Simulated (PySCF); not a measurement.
# X-ray absorption calculation of C₃H₁₀O₃Si

The run: X-ray absorption calculation of C₃H₁₀O₃Si (trimethoxysilane). Method and program: core-valence-separated TDA BHandHLYP/aug-pcX-1 H:pcseg-1 Si:def2-SVPD, K edges, non-relativistic, gas phase (PySCF 2.14.0).

The geometry comes from this level: PBE0-D3(BJ)/def2-SVP.

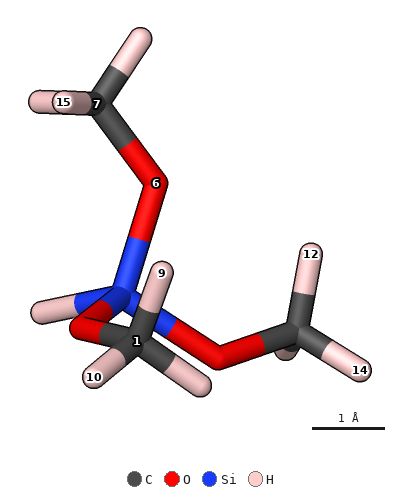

The structure (stick view, seen at a tilt; atoms are numbered from 1 in the order of the input). Bond lengths as drawn: C–H 1.10 to 1.11 Å, C–O 1.40 Å, H–Si 1.48 Å and O–Si 1.64 to 1.66 Å.

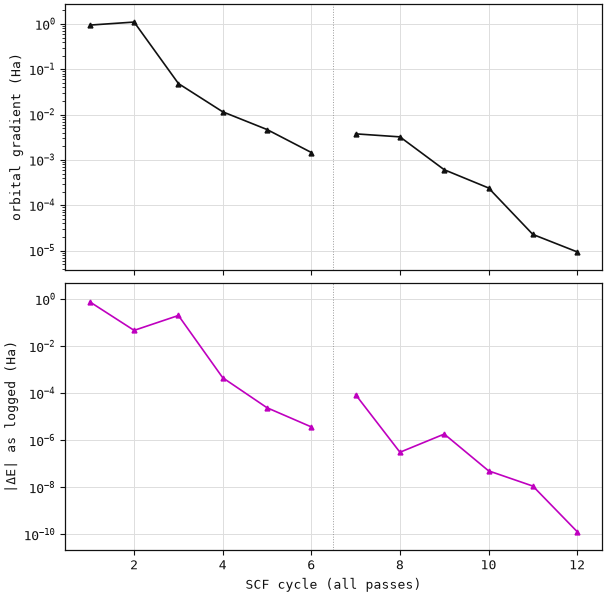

Convergence of the self-consistent field: orbital gradient and size of the energy change against the SCF cycle. The dotted line marks the change from a coarse to the final integration grid. The first 6 cycles use a coarse grid, the final grid takes over at cycle 7, and the field converges after 12 cycles in all.

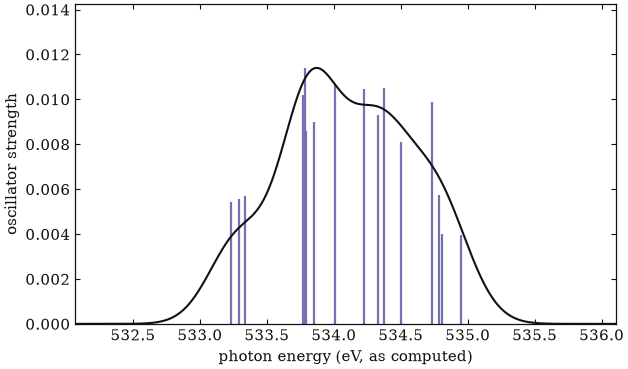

Core excitations at the O K edge, with a Gaussian envelope of 0.5 eV full width. The first lies at 533.23 eV, the strongest at 533.79 eV (f = 0.011).

The input that produced these results follows, with the program's output.

Input file
```
{"job": {"kind": "xas", "xc": "BHandHLYP", "basis": {"default": "aug-pcX-1", "H": "pcseg-1", "Si": "def2-SVPD"}}, "charge": 0, "multiplicity": 1}
C     -1.576867    -1.868301     0.683877
O     -1.288899    -1.064940    -0.430416
Si     0.031595    -0.094066    -0.576624
O      1.351454    -0.935418    -0.071083
C      2.517503    -0.425232     0.516977
O     -0.032666     1.243542     0.396996
C     -0.963259     2.283717     0.299440
H     -0.699888    -2.460489     0.994719
H     -1.907899    -1.263775     1.546982
H     -2.390146    -2.560940     0.419664
H      0.068651     0.300755    -2.003961
H      2.307250     0.457427     1.143286
H      3.258832    -0.139790    -0.249972
H      2.968225    -1.206112     1.148814
H     -1.996047     1.930155     0.468204
H     -0.733060     3.041177     1.064110
H     -0.930772     2.778709    -0.688534
```

The first line tells a small driver script what to run in PySCF; the rest is the geometry in Å.

Run as:
```bash
OMP_NUM_THREADS=1 python <driver script> task.json out
```

What the program printed
```
coarse grid: 14344 points
cycle   1  E = -635.0533417654  dE =  7.735e-01  |g| = 9.491e-01  |ddm| = 4.417e+00
cycle   2  E = -635.0059350483  dE =  4.741e-02  |g| = 1.107e+00  |ddm| = 1.684e+00
cycle   3  E = -635.2096075548  dE = -2.037e-01  |g| = 4.860e-02  |ddm| = 8.613e-01
cycle   4  E = -635.2100669624  dE = -4.594e-04  |g| = 1.155e-02  |ddm| = 6.384e-02
cycle   5  E = -635.2100913558  dE = -2.439e-05  |g| = 4.695e-03  |ddm| = 2.148e-02
cycle   6  E = -635.2100950916  dE = -3.736e-06  |g| = 1.460e-03  |ddm| = 4.503e-03
final grid: 132896 points
cycle   7  E = -635.2800417854  dE = -8.749e-05  |g| = 3.769e-03  |ddm| = 2.998e-02
cycle   8  E = -635.2800420986  dE = -3.132e-07  |g| = 3.232e-03  |ddm| = 5.298e-03
cycle   9  E = -635.2800439554  dE = -1.857e-06  |g| = 6.076e-04  |ddm| = 2.512e-03
cycle  10  E = -635.2800440062  dE = -5.080e-08  |g| = 2.406e-04  |ddm| = 6.245e-04
cycle  11  E = -635.2800440176  dE = -1.142e-08  |g| = 2.267e-05  |ddm| = 1.835e-04
cycle  12  E = -635.2800440178  dE = -1.319e-10  |g| = 9.336e-06  |ddm| = 4.774e-05
converged SCF energy = -635.2800440178

C K edge
   eV          f      from atoms
  286.792   0.02795   C0
  286.799   0.02995   C4
  286.827   0.02431   C6
  287.111   0.01109   C0
  287.125   0.00857   C4
  287.255   0.01160   C6
  287.558   0.03366   C0
  287.575   0.03455   C4
  287.597   0.03560   C6
  287.701   0.03811   C6
  287.733   0.03570   C0
  287.800   0.03463   C4
  288.763   0.00104   C6
  288.800   0.00237   C0
  288.808   0.00761   C4
  288.856   0.00414   C0

O K edge
   eV          f      from atoms
  533.229   0.00544   O3
  533.295   0.00555   O5
  533.333   0.00568   O1
  533.770   0.01021   O5
  533.787   0.01140   O1
  533.790   0.00860   O3
  533.852   0.00900   O1
  534.006   0.01063   O5
  534.227   0.01048   O3
  534.332   0.00931   O5
  534.374   0.01049   O3
  534.504   0.00810   O1
  534.735   0.00989   O1
  534.783   0.00576   O3
  534.811   0.00402   O5
  534.948   0.00396   O3
```

Results in brief

| quantity | value |
| --- | --- |
| outcome | converged |
| total energy | −635.280044 hartree |
| HOMO | −9.69 eV |
| LUMO | 0.79 eV |
| dipole moment | 1.37 D |
| hardware | 1 CPU thread, shared host |
| wall time | 83 s |
| peak memory | 1.1 GiB |

Hardware used: one thread of Intel Xeon at 2.5 GHz. The machine was shared with other jobs.
